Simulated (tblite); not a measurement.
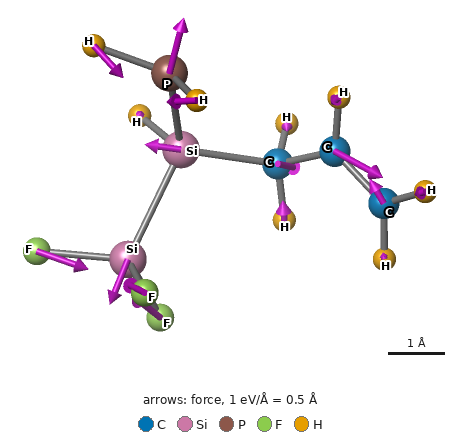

Starting geometry of C3H8F3PSi2 with the computed forces as purple arrows. The picture is a ball-and-stick view, seen at a tilt.

The calculation used tblite 0.8.0, GFN2-xTB geometry optimisation, gas phase. 

**What follows when this structure is relaxed?**

It isn't relaxed: the largest force vector, on a C atom, is 2.33 eV/Å. The final displacements have little in common with the starting forces (cosine between the two patterns 0.21). The energy falls by 32.1 kcal/mol in 162 geometry steps. The atom that moves furthest after the best rigid fit is an H atom (0.95 Å). By element the largest moves are H 0.95 Å, F 0.71 Å, C 0.62 Å, P 0.44 Å, Si 0.40 Å. Some distances before and after: F–Si 1.675 → 1.592 Å, H–P 1.459 → 1.388 Å, P–Si 2.186 → 2.250 Å, C–Si 1.859 → 1.920 Å. Bond angles that change, for instance: Si–P–H 115.3° → 95.4°, H–P–H 110.9° → 92.3°, Si–P–H 111.8° → 95.2°. Among other motions, groups turn about C–Si by about 30°, C–C by about 25°.

Time and hardware: the GFN2-xTB geometry optimisation behind this (17 atoms in its input) took 2.9 s of wall time on one thread of Arm Neoverse N1, with a peak memory of 0.18 GiB. The host was shared with other jobs, which can slow a run.
